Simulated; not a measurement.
# Run report: KClO$_{4}$, geometry relaxation (part 2 of 3)

Continued. System: KClO$_{4}$ (Pnma, 24 atoms in the cell). Method: DFT PBEsol, scalar-relativistic, plane waves, PAW, no spin polarisation; cutoff 420 eV, 4×4×4 k-mesh, Gaussian smearing of 0.02 eV. The structure derives from an entry of the Crystallography Open Database.

Geometry of the input (Å; fractional positions):
```
8.9250  0.0000  0.0000
0.0000  5.7230  0.0000
0.0000  0.0000  7.3447
K  0.3188  0.2500  0.6594
K  0.1812  0.7500  0.1594
K  0.8188  0.2500  0.8406
K  0.6812  0.7500  0.3406
Cl 0.4313  0.2500  0.1877
Cl 0.0687  0.7500  0.6877
Cl 0.9313  0.2500  0.3123
Cl 0.5687  0.7500  0.8123
O  0.3077  0.2500  0.0556
O  0.1923  0.7500  0.5556
O  0.8077  0.2500  0.4444
O  0.6923  0.7500  0.9444
O  0.5758  0.2500  0.0943
O  0.9242  0.7500  0.5943
O  0.0758  0.2500  0.4057
O  0.4242  0.7500  0.9057
O  0.4192  0.0405  0.3044
O  0.0808  0.9595  0.8044
O  0.9192  0.4595  0.1956
O  0.5808  0.5405  0.6956
O  0.5808  0.9595  0.6956
O  0.9192  0.0405  0.1956
O  0.0808  0.5405  0.8044
O  0.4192  0.4595  0.3044
```

Output, continued
```
SCF iter   1: F=—  HF=-19257.810105 eV  |F-HF|=—  |Δ(HF+E_count)|=         —  Δρ=1.15e-5  dr2=5.58e-8  ethr=6.49e-7  ⟨swp⟩=5.7  Hψ=20444  notcnv=0
eigensolver tolerance schedule: the retry pair's looser diagonalisation over-reported the residual by 18597.40 of it (diagonalisation noise at an unbounded share of the residual, at the tolerance the schedule requests for it); recorded, not acted on — ethr = c·dr2/N_el stays at c = 1.0e-1
SCF iter   2: F=—  HF=-19257.808736 eV  |F-HF|=—  |Δ(HF+E_count)|=   1.37e-3  Δρ=5.72e-6  dr2=1.56e-8  ethr=3.49e-11  ⟨swp⟩=4.3  Hψ=8078  notcnv=0
SCF iter   3: F=—  HF=-19257.808737 eV  |F-HF|=—  |Δ(HF+E_count)|=   1.05e-6  Δρ=3.53e-6  dr2=4.66e-9  ethr=9.76e-12  ⟨swp⟩=2.0  Hψ=4744  notcnv=0
SCF iter   4: F=—  HF=-19257.808738 eV  |F-HF|=—  |Δ(HF+E_count)|=   6.59e-7  Δρ=7.08e-7  dr2=1.08e-9  ethr=2.91e-12  ⟨swp⟩=2.2  Hψ=4684  notcnv=0
SCF iter   5: F=-19257.808738 eV  HF=-19257.808738 eV  |F-HF|=1.16e-10  |Δ(HF+E_count)|=   7.89e-9  Δρ=1.17e-7  dr2=3.99e-11  ethr=1.00e-12  ⟨swp⟩=6.9  Hψ=10369  notcnv=0
SCF 6 converged in 5 iterations: F = -19257.808738 eV  dr2 = 3.99e-11
relax step   6: F+E_penalty+E_count = -19257.80873762 eV  Δ(F+E_penalty+E_count) = +2.368e-5 eV  max|allowed force component| = 9.583e-3 eV/Å  Δτ_max = 0.0000 Å  P = -0.463 GPa  Ω = 375.155 Å³  fix = [volume]  reactions: volume -0.463 GPa  stress off target by 6.57e-3 GPa on what of the cell is left free  SCF on the basis re-selected at this cell (its energy is not comparable with the rows above)  (5 SCF iters)
```

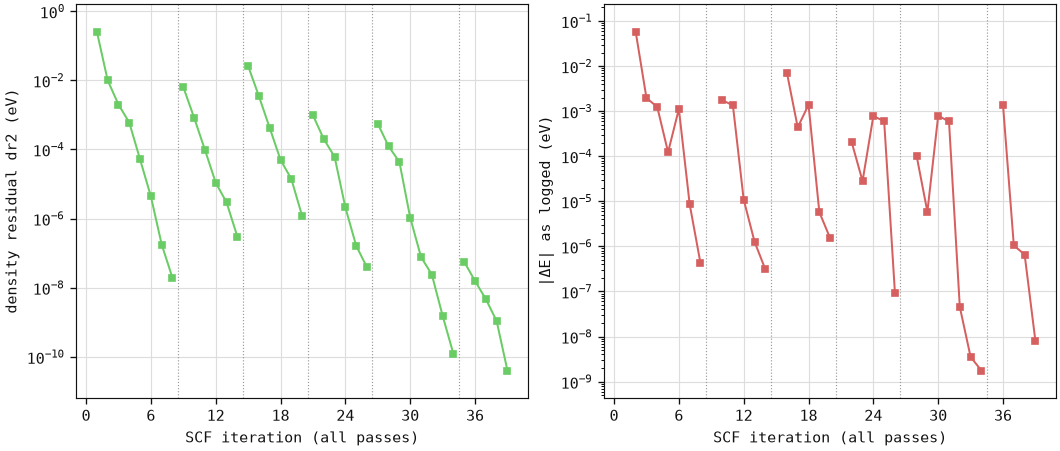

*Convergence of the self-consistent field: density residual dr2 and size of the energy change against the SCF iteration. The dotted lines part the SCF passes of the relaxation: geometry steps, rejected trials and re-solves on a re-selected basis.*

The 6 passes take 5 to 8 iterations each, 39 in all.

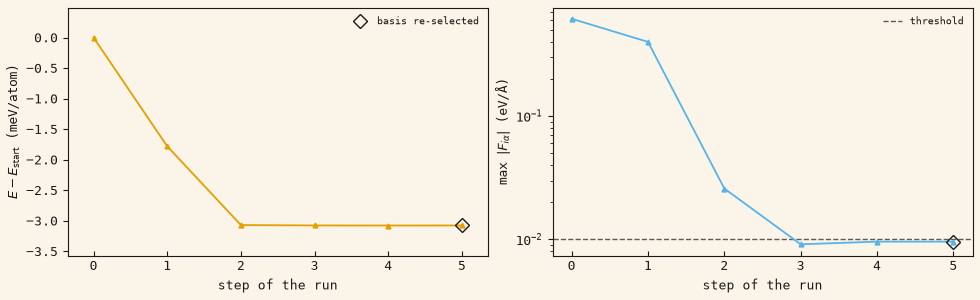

*Progress of the relaxation, step by step (the first geometry is step 0 here and step 1 in the log).*

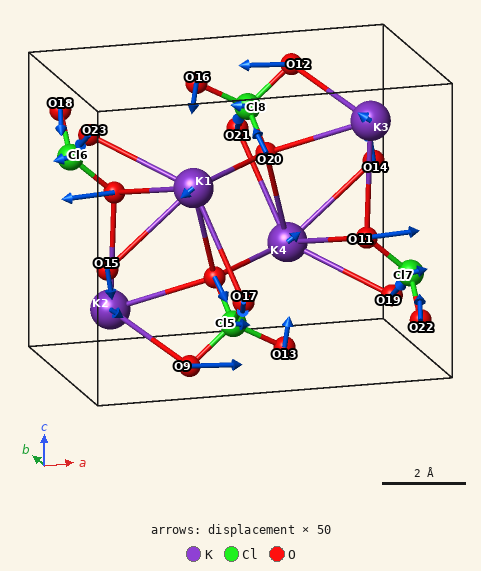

*The starting structure with the displacements as blue arrows, magnified 50 times (ball-and-stick view of the cell of the calculation, seen slightly off an axis).*

Over 4 geometry steps the energy falls by 3.1 meV per atom. The largest force component goes from 0.61 to 0.0096 eV/Å. Pressure: −2.55 GPa at the start and −0.46 GPa at the end. The largest moves relative to the cell, 0.027 Å, are those of O9, O10, O11 and O12. By element the largest moves are O 0.027 Å, Cl 0.009 Å, K 0.008 Å. The drawn cell changes at constant volume: a 8.925 → 8.923 Å (0.0 %), b 5.723 → 5.726 Å (+0.1 %), c 7.345 → 7.342 Å (0.0 %). Among the contacts that change: Cl5–O13 1.461 → 1.447 Å, Cl5–O9 1.469 → 1.455 Å, Cl5–O17 1.477 → 1.464 Å, K1–O20 2.882 → 2.893 Å. The space group stays Pnma (No. 62). A last SCF at the same geometry on a re-selected plane-wave basis shifts the energy by +0.0 meV per atom. (Atoms are counted from 1 in the order of the input.)

```
basis re-selected at this cell: Δ(F+E_penalty+E_count) = +2.368e-5 eV, ΔP = -0.006 GPa vs the last step (what re-selecting the basis moved, of the pressure what is left beyond the Pulay correction that the steps carried, after the strain that the cell walked since its last selection, with what the two solves' SCF thresholds leave and, on support functions, any second-order correction that the steps lacked; it is no measure of the basis error at this ecutwfc). This SCF's stress stands 6.57e-3 GPa from its target on what of the cell is left free (relax.cell.stress_tol is 1.00e-1 GPa) and its largest allowed force component is 9.58e-3 eV/Å (relax.f_tol is 1.00e-2 eV/Å): within both
SCF converged after 5 iterations
Free energy (F): -19257.808738 eV
Harris-Foulkes:  -19257.808738 eV  (|F-HF|=1.16e-10)
Internal energy: -19257.808738 eV  (E = F + TS)
E sigma→0 (E₀):  -19257.808738 eV
Fermi energy:    4.761305 eV
--- Per-component energies (eV) ---
  E_band       = -1182.641630
  E_kinetic    = 4508.348067
  E_local      = -11345.051789  (includes V_loc(G=0)·N_el)
  E_nonlocal   = 949.839638
  E_hartree    = 4014.370555
  E_xc         = -2120.485445
  E_vxc        = -2632.285769  (∫ρ·V_xc dr)
  E_paw        = -8060.159719  (= ΣΔE_a)
  E_vpaw       = -692.271967  (= ΣTr[D̂ρ^β])
  E_aug_tail   = 0.038987  (compensation charges beyond the density's cutoff)
  E_ewald      = -7206.018908
  E_core_change = 1.309876  (= ΣΔE_core)
  E_smearing   = -0.000000  (= −TS)
  E_closure    = -0.000000  (closes the sum)
  Σ components = -19257.808738   (vs F -19257.808738, Δ=0.00e0)
--- Forces (eV/Å), atoms counted from 1 ---
  atom   1  K     -0.00031282     0.00000000     0.00041718
  atom   2  K      0.00031282     0.00000000     0.00041718
  atom   3  K     -0.00031282    -0.00000000    -0.00041718
  atom   4  K      0.00031282    -0.00000000    -0.00041718
  atom   5  Cl    -0.00958330     0.00000000     0.00080442
  atom   6  Cl     0.00958330     0.00000000     0.00080442
  atom   7  Cl    -0.00958330     0.00000000    -0.00080442
  atom   8  Cl     0.00958330     0.00000000    -0.00080442
  atom   9  O      0.00729789     0.00000000     0.00217800
  atom  10  O     -0.00729789     0.00000000     0.00217800
  atom  11  O      0.00729789    -0.00000000    -0.00217800
  atom  12  O     -0.00729789    -0.00000000    -0.00217800
  atom  13  O     -0.00291737     0.00000000     0.00293351
  atom  14  O      0.00291737     0.00000000     0.00293351
  atom  15  O     -0.00291737    -0.00000000    -0.00293351
  atom  16  O      0.00291737    -0.00000000    -0.00293351
  atom  17  O      0.00284883     0.00236597    -0.00421264
  atom  18  O     -0.00284883    -0.00236597    -0.00421264
  atom  19  O      0.00284883    -0.00236597     0.00421264
  atom  20  O     -0.00284883     0.00236597     0.00421264
  atom  21  O     -0.00284883    -0.00236597     0.00421264
  atom  22  O      0.00284883     0.00236597     0.00421264
  atom  23  O     -0.00284883     0.00236597    -0.00421264
  atom  24  O      0.00284883    -0.00236597    -0.00421264
  max |Σ_I F_I| component: 5.64e-18 eV/Å
--- Stress (GPa, compression-positive) ---
       -0.464223       0.000000      -0.000000
        0.000000      -0.456736      -0.000000
       -0.000000      -0.000000      -0.468947
  P = ⅓ Tr σ = -0.4633 GPa (-4.633 kbar)
--- Band table (eV; the first three rows and the last of 27) ---
  k-point 0: bands = ["-24.9154", "-24.9011", "-24.8998", "-24.8979", "-23.9366", "-23.9350", "-23.9156", "-23.9041", "-17.7180", "-17.6908", "-17.6658", "-17.6477", "-17.5927", "-17.5562", "-17.5555", "-17.5458", "-17.5213", "-17.5108", "-17.4923", "-17.4894", "-8.7421", "-8.5850", "-8.5517", "-8.5089", "-8.5028", "-8.5006", "-8.4898", "-8.4792", "-8.4681", "-8.4657", "-8.4575", "-8.4541", "-7.7836", "-7.4014", "-7.3430", "-7.2155", "-5.0972", "-5.0653", "-4.9721", "-4.9675", "-4.9633", "-4.9328", "-4.8286", "-4.8109", "-4.7752", "-4.7279", "-4.7187", "-4.7045", "-1.2144", "-1.2106", "-1.1520", "-1.0482", "-0.9765", "-0.9761", "-0.9437", "-0.9079", "-0.8983", "-0.8859", "-0.8023", "-0.8020", "-0.7417", "-0.6264", "-0.3871", "-0.3814", "-0.2278", "-0.2113", "-0.1837", "-0.1285", "1.4062", "1.6038", "1.6505", "1.6937", "1.7053", "1.7086", "1.7579", "1.7622", "1.8132", "1.8204", "1.8462", "1.8637", "7.6266", "8.7728", "9.0761", "9.1124", "9.1753", "9.3539", "9.5217", "9.5333", "9.6421", "9.6697", "9.6702", "9.7956", "9.8013", "10.0541", "10.0988", "10.1061", "10.4042", "10.9531", "11.1093", "11.2775", "11.7487", "11.7779", "11.9456", "12.0103"]
  k-point 1: bands = ["-24.9127", "-24.9018", "-24.9003", "-24.8979", "-23.9376", "-23.9367", "-23.9136", "-23.9057", "-17.7160", "-17.6987", "-17.6586", "-17.6481", "-17.5853", "-17.5553", "-17.5549", "-17.5516", "-17.5176", "-17.5087", "-17.4956", "-17.4920", "-8.7349", "-8.6132", "-8.5764", "-8.5458", "-8.5067", "-8.4993", "-8.4940", "-8.4917", "-8.4794", "-8.4766", "-8.4613", "-8.4598", "-7.6485", "-7.3609", "-7.3520", "-7.2335", "-5.0775", "-5.0180", "-4.9907", "-4.9709", "-4.9433", "-4.9038", "-4.8980", "-4.8030", "-4.7787", "-4.7476", "-4.7327", "-4.7116", "-1.1946", "-1.1856", "-1.1374", "-1.0399", "-1.0268", "-0.9830", "-0.9566", "-0.9037", "-0.9002", "-0.8670", "-0.7831", "-0.7414", "-0.6761", "-0.6644", "-0.4059", "-0.3645", "-0.3145", "-0.2510", "-0.2085", "-0.1453", "1.4179", "1.6177", "1.6635", "1.6647", "1.6920", "1.7223", "1.7626", "1.7667", "1.7849", "1.8050", "1.8560", "1.8960", "7.8996", "8.7773", "8.9483", "9.0264", "9.3208", "9.4507", "9.4822", "9.4972", "9.6696", "9.6773", "9.7415", "9.8061", "9.8111", "9.9331", "9.9793", "9.9846", "10.4094", "10.6622", "11.2849", "11.3212", "11.7663", "11.9077", "11.9457", "12.0977"]
  k-point 2: bands = ["-24.9068", "-24.9068", "-24.8988", "-24.8988", "-23.9385", "-23.9385", "-23.9096", "-23.9096", "-17.7094", "-17.7094", "-17.6509", "-17.6509", "-17.5677", "-17.5677", "-17.5542", "-17.5542", "-17.5095", "-17.5095", "-17.4975", "-17.4975", "-8.6870", "-8.6870", "-8.6050", "-8.6050", "-8.4977", "-8.4977", "-8.4958", "-8.4958", "-8.4732", "-8.4732", "-8.4696", "-8.4696", "-7.4400", "-7.4400", "-7.2914", "-7.2914", "-5.0353", "-5.0353", "-4.9587", "-4.9587", "-4.9060", "-4.9060", "-4.8670", "-4.8670", "-4.8179", "-4.8179", "-4.7094", "-4.7094", "-1.1325", "-1.1325", "-1.0969", "-1.0969", "-1.0958", "-1.0958", "-0.8631", "-0.8631", "-0.8543", "-0.8543", "-0.7360", "-0.7360", "-0.6610", "-0.6610", "-0.4656", "-0.4656", "-0.3075", "-0.3075", "-0.1845", "-0.1845", "1.4989", "1.4989", "1.6856", "1.6856", "1.6994", "1.6994", "1.7539", "1.7539", "1.8192", "1.8192", "1.8755", "1.8755", "8.5334", "8.5334", "8.8314", "8.8314", "9.4402", "9.4402", "9.6030", "9.6030", "9.6610", "9.6610", "9.7189", "9.7189", "9.8203", "9.8203", "9.8787", "9.8787", "10.4545", "10.4545", "11.4185", "11.4185", "11.9126", "11.9126", "12.0053", "12.0053"]
  k-point 26: bands = ["-24.9003", "-24.9003", "-24.9003", "-24.9003", "-23.9261", "-23.9261", "-23.9261", "-23.9261", "-17.6811", "-17.6811", "-17.6811", "-17.6811", "-17.5654", "-17.5654", "-17.5654", "-17.5654", "-17.5064", "-17.5064", "-17.5064", "-17.5064", "-8.6273", "-8.6273", "-8.6273", "-8.6273", "-8.4884", "-8.4884", "-8.4884", "-8.4884", "-8.4730", "-8.4730", "-8.4730", "-8.4730", "-7.3170", "-7.3170", "-7.3170", "-7.3170", "-5.0316", "-5.0316", "-5.0316", "-5.0316", "-4.8599", "-4.8599", "-4.8599", "-4.8599", "-4.7698", "-4.7698", "-4.7698", "-4.7698", "-1.1774", "-1.1774", "-1.1774", "-1.1774", "-0.9571", "-0.9571", "-0.9571", "-0.9571", "-0.8092", "-0.8092", "-0.8092", "-0.8092", "-0.5752", "-0.5752", "-0.5752", "-0.5752", "-0.2836", "-0.2836", "-0.2836", "-0.2836", "1.5325", "1.5325", "1.5325", "1.5325", "1.6731", "1.6731", "1.6731", "1.6731", "1.8126", "1.8126", "1.8126", "1.8126", "9.0286", "9.0286", "9.0286", "9.0286", "9.6880", "9.6880", "9.6880", "9.6880", "9.8763", "9.8763", "9.8763", "9.8763", "9.9783", "9.9783", "9.9783", "9.9783", "11.3825", "11.3825", "11.3825", "11.3825", "11.5816", "11.5816", "11.5816", "11.5816"]
```

Timing: the PBEsol fixed-volume relaxation behind this (24 atoms in its input) took 1.8 min of wall time on 8 threads of Intel Xeon at 2.5 GHz (Skylake/Cascade Lake), with a peak memory of 2.2 GiB. Command: `dft run input.yaml --threads 8 --pin off --max-ram 22528MiB --backend cpu --events-out ev --progress --plain --runs-dir out`. The host was shared, so the time is rough. The program was a development build.
